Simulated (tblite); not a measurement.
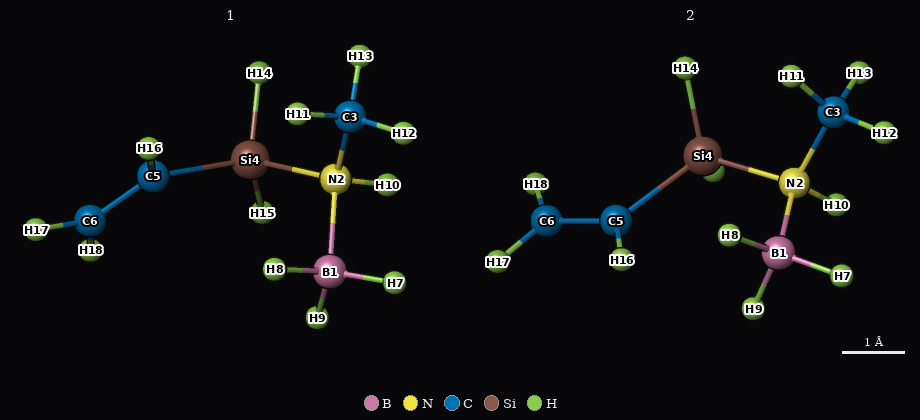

Two geometries of C₃H₁₂BNSi, drawn at one scale. One is the start of a relaxation, the other its converged end. The picture is a ball-and-stick view, seen at a tilt.

These are results of GFN2-xTB geometry optimisation, gas phase (tblite 0.8.0), not measurements. 

Which geometry has the lower energy?

Structure 1 is the relaxed one. Over 168 geometry steps the energy falls by 10.1 kcal/mol. The atom that moves furthest after the best rigid fit is H16 (1.84 Å). By element the largest moves are H 1.84 Å, C 0.73 Å, B 0.51 Å, Si 0.34 Å, N 0.10 Å. Near-neighbour distances that change, for instance: B1–N2 1.521 → 1.665 Å, N2–H10 1.048 → 1.014 Å, C6–H17 1.107 → 1.079 Å, Si4–C5 1.855 → 1.875 Å. Bond angles that change, for instance: C5–Si4–H15 106.9° → 115.8°, H7–B1–H9 106.1° → 112.7°, C5–C6–H17 116.0° → 122.4°. Among other motions, groups turn about N2–Si4 by about 50°, Si4–C5 by about 40°.

The GFN2-xTB geometry optimisation behind this (18 atoms in its input) took 4.3 s of wall time on one thread of Intel Xeon at 2.5 GHz, with a peak memory of 0.18 GiB. The host was shared with other jobs.
